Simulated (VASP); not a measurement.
# States at the surface and inside: Ag(110)

A slab of 7 layers with Ag(110) faces, not relaxed. A PBEsol calculation by VASP (a plane-wave cutoff of 350 eV and 6 × 9 × 1 k-points). The map gives each layer's density of states an atom. Energies come in steps of 0.2 eV.

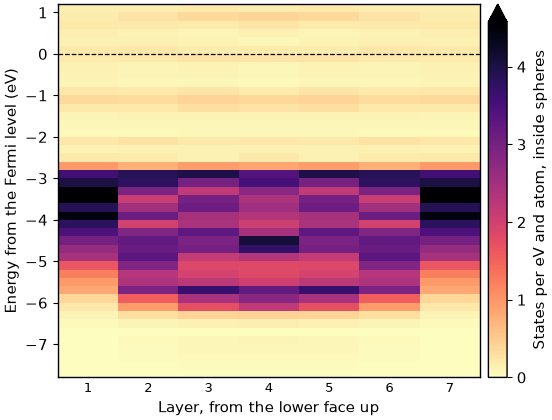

The filled d states are spread less widely at the surface: their standard deviation is 0.8 eV there and 1.0 eV in the middle. Atoms with fewer neighbours have narrower bands, which is what this shows. The centre of the filled d band lies 0.5 eV higher in the outermost layers. The run leaves out spin–orbit coupling, which splits some of these bands by up to a few tenths of an eV.

Cost of the run (VASP, SCF, PBEsol, Ag, 7 atoms, k-mesh 6×9×1, cutoff 350 eV): 75 s of wall time on 4 MPI ranks of AMD EPYC 7571, shared host.
